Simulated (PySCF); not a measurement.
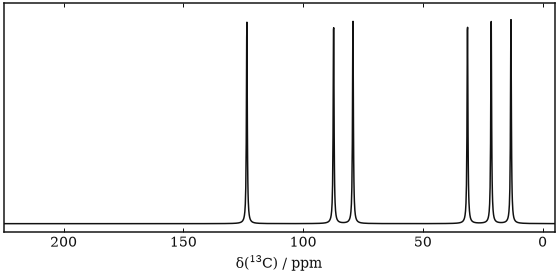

GIAO shifts, PBE0/pcSseg-1, PySCF, at a GFN2-xTB geometry (no frequency check), against TMS for ¹³C computed at the same level. Gas phase, fully decoupled, line heights follow the number of nuclei, widths are arbitrary (no quadrupolar broadening); values of one conformer, averaged over methyl-type rotors and exact or near symmetry; other conformers aren't averaged in.

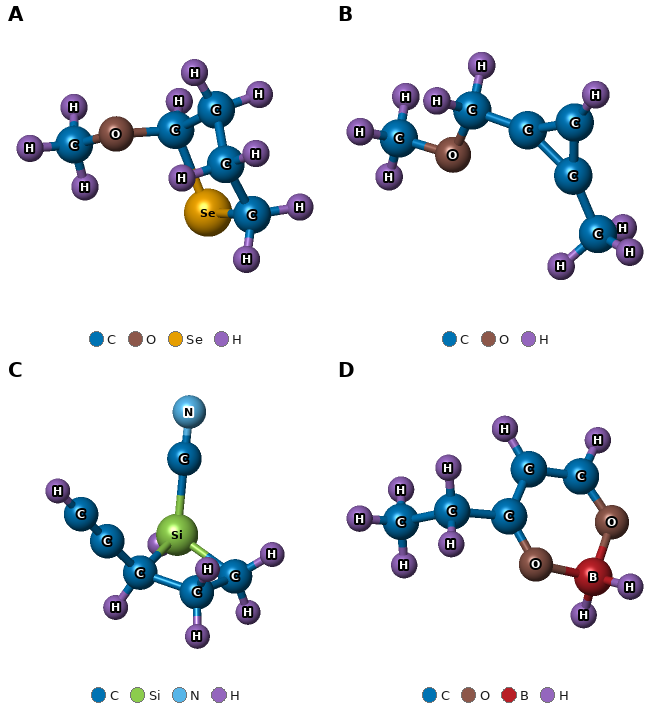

Which structure fits the spectrum? The candidates are drawn in the second picture. Charge and spin: A neutral singlet; B +1 singlet; C neutral singlet; D neutral singlet.

Structure C, C₆H₇NSi, SMILES C#C[C@@H]1CC[Si@@H]1C#N. Its ¹³C signals: 123.5 (1 C), 87.3 (1 C), 79.2 (1 C), 31.4 (1 C), 21.5 (1 C), 13.2 (1 C) ppm.

Known limits of this run: the tight-binding geometry is rougher than a DFT one and adds to the error.

Cost: 4 timed runs behind this (PBE0/pcSseg-1 NMR shielding; inputs of 15 to 17 atoms) took 21 to 59 s of wall time each, on one thread of Arm Neoverse V1 or Intel Xeon Platinum 8259CL. The hosts were shared, so the times are rough.
